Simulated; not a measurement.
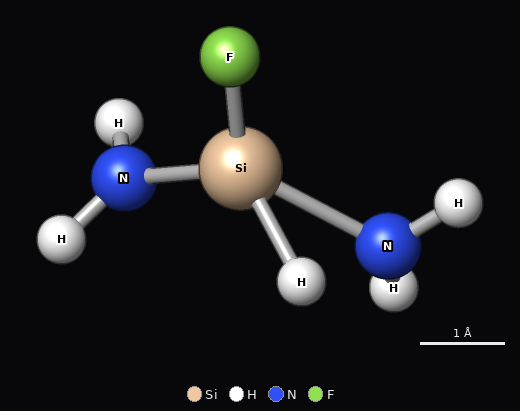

Figure 1. The input geometry (ball-and-stick view, seen at a tilt). Bond lengths as drawn: F–Si 1.59 Å, H–N 1.06 Å, H–Si 1.66 Å and N–Si 1.82 to 2.02 Å.

**SiN2H5F: geometry relaxation**

- system: SiN2H5F
- method: RHF/def2-SVP

The input holds or restrains some coordinates. It belongs to a series of runs on one base structure; here: pulled along the bonds that form and break, towards end B.

The program's output:
```
The last accepted step is kept in [file] (removed where the run ends without a failure and the disk answers)
Engine: dft, aarch64-unknown-linux-gnu
Functional definition: HF
  exchange = exact_x
  correlation = 0
903 factors; integrals over basis functions are off by at most 2.7e-4 eV
mean field evaluation 1: about -13597.3629 eV, gradient 4.2e1 eV
mean field evaluation 2: about -13597.3941 eV, gradient 4.2e1 eV
mean field evaluation 4: about -13601.1610 eV, gradient 3.2e0 eV
mean field evaluation 8: about -13601.2583 eV, gradient 3.6e-1 eV
mean field -13601.26159623 eV, -499.8371443953 hartree, gradient 1.1e-5 eV, S^2 0.000000; 0 other end points of the search recorded, 0 dependent functions left out
the calculation of the forces begins
reference -13601.26159623 eV, -499.8371443953 hartree; 21, 21 occupied and 64, 64 virtual orbitals, 903 factors
relax step   1: F+E_penalty+E_count = -13601.26159623 eV  Δ(F+E_penalty+E_count) = +0.000e0 eV  max|allowed force component| = 5.199e0 eV/Å  E_restraint = 32.43598318 eV  max|allowed force component, restraints' pulls added| = 4.379e1 eV/Å  Δτ_max = 0.0000 Å  (39 SCF iters, accepted)
  distance H 1 - N 2 = 1.4630 Å
  distance Si 0 - H 1 = 1.6600 Å
  distance Si 0 - N 2 = 2.0200 Å
these checks for a lower state are left out or cut short: starts, cluster_reference, orbital_swaps, neighbouring_geometries, increment
903 factors; integrals over basis functions are off by at most 3.4e-4 eV
mean field evaluation 16: about -13600.1704 eV, gradient 9.8e-1 eV
mean field -13600.23856333 eV, -499.7995486295 hartree, gradient 2.5e-5 eV, S^2 0.000000; 0 other end points of the search recorded, 0 dependent functions left out
[... from here on the field's lines of each further geometry are left out, up to the last ...]
relax step   2: F+E_penalty+E_count = -13600.23856333 eV  Δ(F+E_penalty+E_count) = +1.023e0 eV  max|allowed force component| = 8.032e0 eV/Å  E_restraint = 17.15532464 eV  max|allowed force component, restraints' pulls added| = 3.177e1 eV/Å  Δτ_max = 0.1992 Å  (46 SCF iters, accepted)
relax step   3: F+E_penalty+E_count = -13600.39798058 eV  Δ(F+E_penalty+E_count) = -1.594e-1 eV  max|allowed force component| = 8.237e0 eV/Å  E_restraint = 6.85146553 eV  max|allowed force component, restraints' pulls added| = 2.098e1 eV/Å  Δτ_max = 0.1947 Å  (44 SCF iters, accepted)
relax step   4: F+E_penalty+E_count = -13601.99107208 eV  Δ(F+E_penalty+E_count) = -1.593e0 eV  max|allowed force component| = 7.425e0 eV/Å  E_restraint = 1.14188326 eV  max|allowed force component, restraints' pulls added| = 9.565e0 eV/Å  Δτ_max = 0.1950 Å  (36 SCF iters, accepted)
relax step   5: F+E_penalty+E_count = -13603.55003533 eV  Δ(F+E_penalty+E_count) = -1.559e0 eV  max|allowed force component| = 4.101e0 eV/Å  E_restraint = 0.03992181 eV  max|allowed force component, restraints' pulls added| = 3.404e0 eV/Å  Δτ_max = 0.1947 Å  (33 SCF iters, accepted)
relax step   6: F+E_penalty+E_count = -13604.45327979 eV  Δ(F+E_penalty+E_count) = -9.032e-1 eV  max|allowed force component| = 1.587e0 eV/Å  E_restraint = 0.04302409 eV  max|allowed force component, restraints' pulls added| = 1.636e0 eV/Å  Δτ_max = 0.1947 Å  (32 SCF iters, accepted)
relax step   7: F+E_penalty+E_count = -13604.73313628 eV  Δ(F+E_penalty+E_count) = -2.799e-1 eV  max|allowed force component| = 1.585e0 eV/Å  E_restraint = 0.02233750 eV  max|allowed force component, restraints' pulls added| = 1.322e0 eV/Å  Δτ_max = 0.1948 Å  (31 SCF iters, accepted)
relax step   8: F+E_penalty+E_count = -13604.95486093 eV  Δ(F+E_penalty+E_count) = -2.217e-1 eV  max|allowed force component| = 1.594e0 eV/Å  E_restraint = 0.03204155 eV  max|allowed force component, restraints' pulls added| = 1.592e0 eV/Å  Δτ_max = 0.2000 Å  (32 SCF iters, accepted)
relax step   9: F+E_penalty+E_count = -13605.04973607 eV  Δ(F+E_penalty+E_count) = -9.488e-2 eV  max|allowed force component| = 1.384e0 eV/Å  E_restraint = 0.02259312 eV  max|allowed force component, restraints' pulls added| = 1.383e0 eV/Å  Δτ_max = 0.1984 Å  (33 SCF iters, accepted)
relax step  10: F+E_penalty+E_count = -13605.07437159 eV  Δ(F+E_penalty+E_count) = -2.464e-2 eV  max|allowed force component| = 8.072e-1 eV/Å  E_restraint = 0.02547874 eV  max|allowed force component, restraints' pulls added| = 8.192e-1 eV/Å  Δτ_max = 0.1950 Å  (31 SCF iters, accepted)
relax step  11: F+E_penalty+E_count = -13605.08912561 eV  Δ(F+E_penalty+E_count) = -1.475e-2 eV  max|allowed force component| = 7.632e-1 eV/Å  E_restraint = 0.01942473 eV  max|allowed force component, restraints' pulls added| = 6.054e-1 eV/Å  Δτ_max = 0.0740 Å  (33 SCF iters, accepted)
relax step  12: F+E_penalty+E_count = -13605.08643884 eV  Δ(F+E_penalty+E_count) = +2.687e-3 eV  max|allowed force component| = 7.661e-1 eV/Å  E_restraint = 0.01947620 eV  max|allowed force component, restraints' pulls added| = 3.242e-1 eV/Å  Δτ_max = 0.0865 Å  (32 SCF iters, rejected (line search))
relax step  13: F+E_penalty+E_count = -13605.09622696 eV  Δ(F+E_penalty+E_count) = -7.101e-3 eV  max|allowed force component| = 8.114e-1 eV/Å  E_restraint = 0.01744334 eV  max|allowed force component, restraints' pulls added| = 3.031e-1 eV/Å  Δτ_max = 0.0422 Å  (33 SCF iters, accepted)
the calculation of the forces begins
reference -13605.10040421 eV, -499.9782179863 hartree; 21, 21 occupied and 64, 64 virtual orbitals, 904 factors
relax step  14: F+E_penalty+E_count = -13605.10040421 eV  Δ(F+E_penalty+E_count) = -4.177e-3 eV  max|allowed force component| = 8.007e-1 eV/Å  E_restraint = 0.01786486 eV  max|allowed force component, restraints' pulls added| = 7.546e-2 eV/Å  Δτ_max = 0.1000 Å  (32 SCF iters, accepted)
  distance H 1 - N 2 = 1.0265 Å
  distance Si 0 - H 1 = 2.6656 Å
  distance Si 0 - N 2 = 3.0261 Å
```

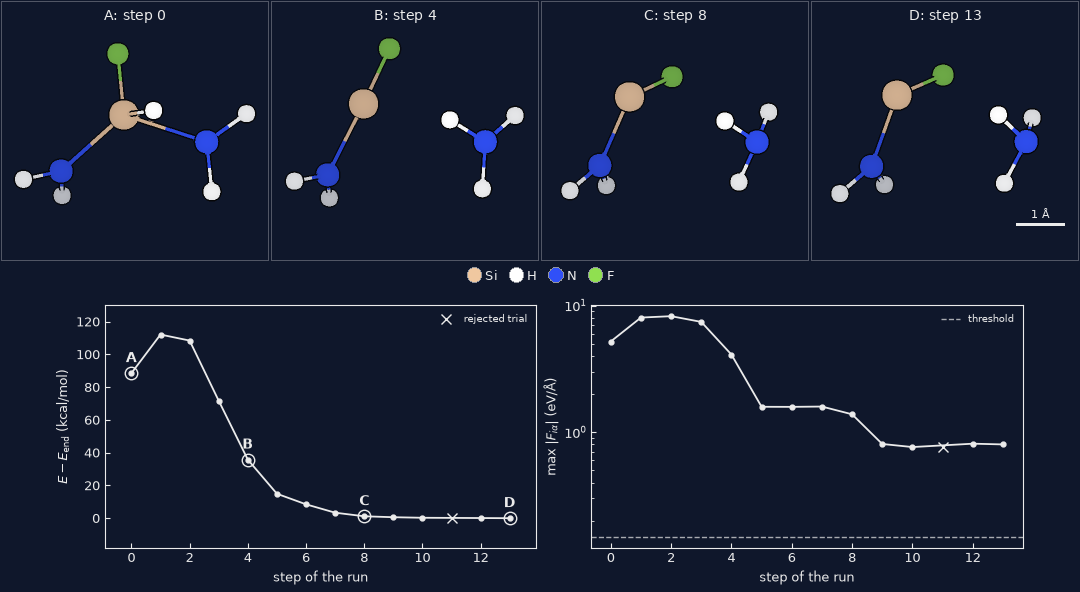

Figure 2. Frames of the restrained relaxation (ball-and-stick view, seen at a tilt) above the curves, on which the letters mark them (the first geometry is step 0 here and step 1 in the log).

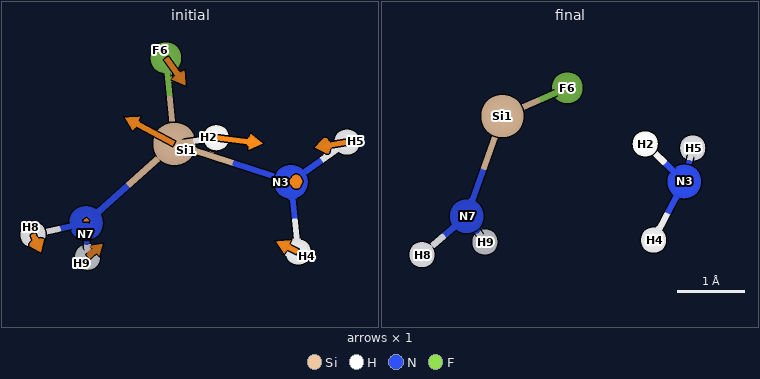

Figure 3. Before (left) and after (right) the restrained relaxation, at one scale (ball-and-stick view, seen at a tilt). The orange arrows give the displacements, at true length. Si1 moves most after the best rigid fit: 0.90 Å. Largest moves by element: Si 0.90 Å, H 0.77 Å, F 0.57 Å, N 0.32 Å. Among the contacts that change: Si1–N3 2.020 → 3.026 Å, Si1–H2 1.660 → 2.666 Å, H2–N3 1.463 → 1.026 Å, Si1–N7 1.819 → 1.703 Å. New bonds form: H2–N3 (1.46 → 1.03 Å). Bonds break: Si1–H2 (1.66 → 2.67 Å), Si1–N3 (2.02 → 3.03 Å). Among the angles that change: F6–Si1–N7 109.5° → 97.7°, H4–N3–H5 120.0° → 109.4°, H8–N7–H9 120.0° → 112.6°. After 13 geometry steps the energy has fallen by 88.5 kcal/mol. The largest force component goes from 5.2 to 0.8 eV/Å. The line search rejected the trial step at point 11 (counted from 0) and went back. (Atoms are counted from 1 in the order of the input.)

```
904 factors; integrals over basis functions are off by at most 6.5e-4 eV
mean field -13605.10040421 eV, -499.9782179863 hartree, gradient 3.3e-5 eV, S^2 0.000000; 1 other end points of the search recorded, 0 dependent functions left out
the calculation of the forces begins
reference -13605.10040421 eV, -499.9782179863 hartree; 21, 21 occupied and 64, 64 virtual orbitals, 904 factors
Total energy: -13605.10040421 eV, -499.9782179863 hartree
Atom 0 at    -0.824342     0.022122     0.364351 Å, force    -0.288718     0.040882    -0.159382 eV/Å
Atom 1 at     1.550147     0.146488     1.569226 Å, force     0.800741    -0.128899    -0.776807 eV/Å
Atom 2 at     2.175031     0.016763     0.765255 Å, force    -0.495180     0.125883     0.773062 eV/Å
Atom 3 at     2.038876    -0.902935     0.383340 Å, force    -0.009349     0.075460     0.031988 eV/Å
Atom 4 at     1.959791     0.704645     0.064185 Å, force     0.027890    -0.062745     0.066074 eV/Å
Atom 5 at    -0.307299     1.059951    -0.796343 Å, force    -0.040955    -0.061780     0.059215 eV/Å
Atom 6 at    -0.881559    -1.384146    -0.594848 Å, force    -0.001487     0.012713    -0.015866 eV/Å
Atom 7 at    -1.202969    -2.264610    -0.241320 Å, force    -0.007714    -0.010654     0.004113 eV/Å
Atom 8 at    -0.650677    -1.421778    -1.571545 Å, force     0.014772     0.009141     0.017602 eV/Å
Dipole moment:    -0.312486    -0.543598    -0.149027 e Å
```

Trajectory as extended XYZ (Å, eV, eV/Å), 12 of the 14 frames kept, from step=1 to step=14:
```
9
Properties=species:S:1:pos:R:3:forces:R:3 step=1 energy=-13601.26160
Si    0.0000    0.0000    0.0000    0.0197  -3.2715   5.1992
H     0.8198    0.0000    1.4434   -3.4200   0.0621  -0.0013
N     1.9526    0.0000    0.5176    0.9715   0.1277  -3.5573
H     2.4509   -0.9180    0.3369   -0.1353   2.1746  -0.0488
H     2.4539    0.9180    0.3453   -0.1030  -2.1704   0.0671
F    -0.7489    1.2974   -0.5295    0.5903   0.6608  -1.3852
N    -0.8572   -1.4851   -0.6061    1.2487   0.9696  -0.9681
H    -1.3922   -2.1014    0.0704    1.3966   1.3970  -1.8399
H    -0.8219   -1.7344   -1.6357   -0.5685   0.0500   2.5343
9
Properties=species:S:1:pos:R:3:forces:R:3 step=2 energy=-13600.23856
Si   -0.1733   -0.0235   -0.0954    0.8143  -2.6408   8.0317
H     0.9406   -0.0002    1.5231    0.3386  -0.0213  -2.5736
N     2.0178   -0.0005    0.5870   -2.2459   0.0426  -1.2178
H     2.4580   -0.9069    0.3346    0.4276   1.4989   0.4122
H     2.4609    0.9071    0.3441    0.4278  -1.4943   0.4219
F    -0.7694    1.3292   -0.5597   -0.4409   2.0500  -2.8280
N    -0.8666   -1.4961   -0.6237    0.3593   0.1283  -2.1034
H    -1.3837   -2.0941    0.0577    1.0662   0.9990  -1.4548
H    -0.8273   -1.7385   -1.6254   -0.7471  -0.5623   1.3116
9
Properties=species:S:1:pos:R:3:forces:R:3 step=3 energy=-13600.39798
Si   -0.3585   -0.0467   -0.1506    0.5223  -0.7847   8.2374
H     1.0935    0.0029    1.5448    4.5474  -0.0181  -4.1660
N     2.0615    0.0016    0.6717   -2.6203  -0.0644   1.8687
H     2.4614   -0.8960    0.3427   -0.2075   1.4312   0.9123
H     2.4648    0.8972    0.3512   -0.1454  -1.3107   0.8444
F    -0.7810    1.3553   -0.5937   -1.1109   3.2639  -3.7018
N    -0.8746   -1.5038   -0.6464   -1.0445  -2.0525  -2.8125
H    -1.3765   -2.0880    0.0455    0.8292   0.6183  -1.2522
H    -0.8336   -1.7461   -1.6229   -0.7702  -1.0829   0.0697
9
Properties=species:S:1:pos:R:3:forces:R:3 step=5 energy=-13603.55004
Si   -0.6953   -0.0108   -0.0431   -0.7784   0.1947   4.1008
H     1.4190    0.0071    1.5234    1.0758  -0.0078  -1.0392
N     2.1726    0.0036    0.8320    0.1538  -0.0422   0.0380
H     2.4384   -0.8590    0.3714   -0.4153   0.6740   0.4985
H     2.4442    0.8654    0.3767   -0.3716  -0.5909   0.4500
F    -0.7957    1.4531   -0.7361    0.2355  -0.5990  -1.9298
N    -0.9057   -1.5659   -0.7111    0.4532   2.1779  -0.6847
H    -1.3704   -2.1144   -0.0056    0.1166  -0.5445  -0.6644
H    -0.8501   -1.8027   -1.6652   -0.4696  -1.2622  -0.7692
9
Properties=species:S:1:pos:R:3:forces:R:3 step=6 energy=-13604.45328
Si   -0.7882    0.0113    0.1266   -0.5270   0.9732   0.4130
H     1.4714    0.0055    1.5549    1.3309  -0.0037  -1.2209
N     2.1948    0.0032    0.8209   -1.0075   0.0479   1.3849
H     2.4287   -0.8517    0.3740   -0.0881  -0.1169  -0.0892
H     2.4362    0.8599    0.3799   -0.0672   0.1113  -0.0810
F    -0.7743    1.3741   -0.8374    0.2919  -1.5868  -0.0498
N    -0.9036   -1.4693   -0.7324   -0.5160   0.0118   0.2671
H    -1.3423   -2.1227   -0.0720    0.6091   0.2541  -0.8593
H    -0.8657   -1.8338   -1.6723   -0.0262   0.3091   0.2353
9
Properties=species:S:1:pos:R:3:forces:R:3 step=7 energy=-13604.73314
Si   -0.7894    0.0065    0.2114   -0.3982   1.3234  -0.6068
H     1.4908    0.0010    1.6034    1.4722   0.0268  -1.5845
N     2.1961    0.0042    0.8393   -0.7804  -0.0833   1.3696
H     2.3631   -0.8426    0.3336   -0.2561   0.1297   0.1362
H     2.3786    0.8587    0.3545   -0.2529  -0.0497   0.0916
F    -0.7046    1.2208   -0.9354    0.2181  -1.0984   0.6318
N    -0.9287   -1.4132   -0.7038   -0.3540  -0.6168   0.5426
H    -1.2817   -2.1507   -0.1003    0.3481   0.0514  -0.5616
H    -0.8672   -1.7083   -1.6605    0.0031   0.3168  -0.0189
9
Properties=species:S:1:pos:R:3:forces:R:3 step=8 energy=-13604.95486
Si   -0.7685    0.0086    0.2621   -0.3026   1.5938  -0.4728
H     1.5286    0.0020    1.6199    0.6128   0.0098  -0.8123
N     2.2087    0.0031    0.8625    0.1222   0.1192   0.0171
H     2.2021   -0.8228    0.2826   -0.2208   0.2765   0.3822
H     2.2138    0.8446    0.2991   -0.2414  -0.3979   0.4325
F    -0.5418    1.1108   -0.9725    0.0814  -0.7141   0.7588
N    -0.9255   -1.3894   -0.6459   -0.0859  -0.9567  -0.6169
H    -1.2251   -2.1947   -0.1305    0.0637  -0.2505  -0.1089
H    -0.8354   -1.5856   -1.6349   -0.0294   0.3199   0.4205
9
Properties=species:S:1:pos:R:3:forces:R:3 step=9 energy=-13605.04974
Si   -0.7767    0.0187    0.2883   -0.1098   1.3844  -0.3350
H     1.5382   -0.0036    1.6063    0.7416   0.0081  -0.7368
N     2.2055    0.0121    0.8310   -0.3445   0.1121   0.5797
H     2.0966   -0.8006    0.2534   -0.0465  -0.0692   0.0793
H     2.0648    0.8336    0.2674   -0.0343  -0.0547   0.1218
F    -0.3542    1.0491   -0.9536   -0.1597  -0.5623   0.6893
N    -0.9209   -1.3870   -0.6099   -0.1650  -0.9414   0.0782
H    -1.1971   -2.2371   -0.1483    0.0254   0.0748  -0.1653
H    -0.7992   -1.5086   -1.5924    0.0928   0.0483  -0.3113
9
Properties=species:S:1:pos:R:3:forces:R:3 step=10 energy=-13605.07437
Si   -0.8533    0.0379    0.3336    0.1644   0.8072  -0.5898
H     1.5168    0.0047    1.5617    0.6898   0.0101  -0.6729
N     2.1500    0.0134    0.7592   -0.2619  -0.0190   0.7747
H     2.0378   -0.8276    0.2223   -0.0573   0.0756   0.0334
H     1.9661    0.8159    0.1848   -0.0493  -0.0904   0.0136
F    -0.2209    1.0434   -0.8355   -0.4016  -0.4565   0.5419
N    -0.8749   -1.3892   -0.5738   -0.0464  -0.3678  -0.4145
H    -1.2548   -2.2241   -0.1631    0.0750  -0.0013  -0.2183
H    -0.6099   -1.4979   -1.5469   -0.1127   0.0420   0.5319
9
Properties=species:S:1:pos:R:3:forces:R:3 step=12 energy=-13605.08644 accepted=F
Si   -0.7988    0.0203    0.3395   -0.3438   0.1793  -0.2351
H     1.5575    0.0647    1.5842    0.7661  -0.0495  -0.7120
N     2.1933    0.0231    0.7818   -0.4989   0.0740   0.6834
H     2.0481   -0.8377    0.2842    0.0047   0.0267   0.0556
H     1.9995    0.7952    0.1675    0.0308  -0.0552   0.0474
F    -0.3162    1.0450   -0.8534    0.0202  -0.2284   0.1914
N    -0.8705   -1.4145   -0.5775    0.0603   0.3242  -0.2871
H    -1.3131   -2.2365   -0.2281    0.0048  -0.2852   0.1226
H    -0.6428   -1.4831   -1.5560   -0.0442   0.0139   0.1337
9
Properties=species:S:1:pos:R:3:forces:R:3 step=13 energy=-13605.09623
Si   -0.8169    0.0296    0.3479   -0.2209   0.1741  -0.3917
H     1.5466    0.0781    1.5782    0.8114  -0.0585  -0.7737
N     2.1780    0.0174    0.7710   -0.5220   0.0807   0.7773
H     2.0298   -0.8578    0.3003    0.0048   0.0405   0.0377
H     1.9754    0.7713    0.1371    0.0262  -0.0690   0.0550
F    -0.2825    1.0485   -0.8331   -0.1078  -0.2292   0.2484
N    -0.8839   -1.3951   -0.5861   -0.0101   0.1364   0.0736
H    -1.2465   -2.2508   -0.2157    0.0012  -0.0922   0.0143
H    -0.6430   -1.4647   -1.5574    0.0172   0.0172  -0.0410
9
Properties=species:S:1:pos:R:3:forces:R:3 step=14 energy=-13605.10040
Si   -0.8243    0.0221    0.3644   -0.2887   0.0409  -0.1594
H     1.5501    0.1465    1.5692    0.8007  -0.1289  -0.7768
N     2.1750    0.0168    0.7653   -0.4952   0.1259   0.7731
H     2.0389   -0.9029    0.3833   -0.0093   0.0755   0.0320
H     1.9598    0.7046    0.0642    0.0279  -0.0627   0.0661
F    -0.3073    1.0600   -0.7963   -0.0410  -0.0618   0.0592
N    -0.8816   -1.3841   -0.5948   -0.0015   0.0127  -0.0159
H    -1.2030   -2.2646   -0.2413   -0.0077  -0.0107   0.0041
H    -0.6507   -1.4218   -1.5715    0.0148   0.0091   0.0176
```

This output came from the following input.

Input file:
```yaml
crystal:
  periodic: [false, false, false]
  atoms:
    - { symbol: Si, position_ang: [0.0, 0.0, 0.0] }
    - { symbol: H, position_ang: [0.8198, 0.0, 1.4434] }
    - { symbol: "N", position_ang: [1.9526, 0.0, 0.5176] }
    - { symbol: H, position_ang: [2.4509, -0.918, 0.3369] }
    - { symbol: H, position_ang: [2.4539, 0.918, 0.3453] }
    - { symbol: F, position_ang: [-0.7489, 1.2974, -0.5295] }
    - { symbol: "N", position_ang: [-0.8572, -1.4851, -0.6061] }
    - { symbol: H, position_ang: [-1.3922, -2.1014, 0.0704] }
    - { symbol: H, position_ang: [-0.8219, -1.7344, -1.6357] }
basis:
  gaussian: { orbitals: def2-SVP }
hamiltonian:
  xc: hf
relax:
  f_tol: 0.15
  max_steps: 25
  restrain:
    - { distance: [1, 2], at: 1.06, k: 30.0 }
    - { distance: [0, 1], at: 2.66, k: 30.0 }
    - { distance: [0, 2], at: 3.02, k: 30.0 }
```

Run as:
```bash
dft run input.yaml --threads 1 --pin off --max-ram 2048MiB --backend cpu --events-out ev --progress --plain --runs-dir out
```

Results in brief:

```tsv
quantity	value
outcome	converged under the restraints of the input
total energy	−13605.1004 eV
mean-field energy	−13605.1004 eV
largest force (length of the vector) at the end, held atoms and coordinates included	1.123 eV/Å
hardware	1 thread of Arm Neoverse V2, 24 GiB of memory available, shared host
wall time	17 s
peak memory	0.15 GiB
```
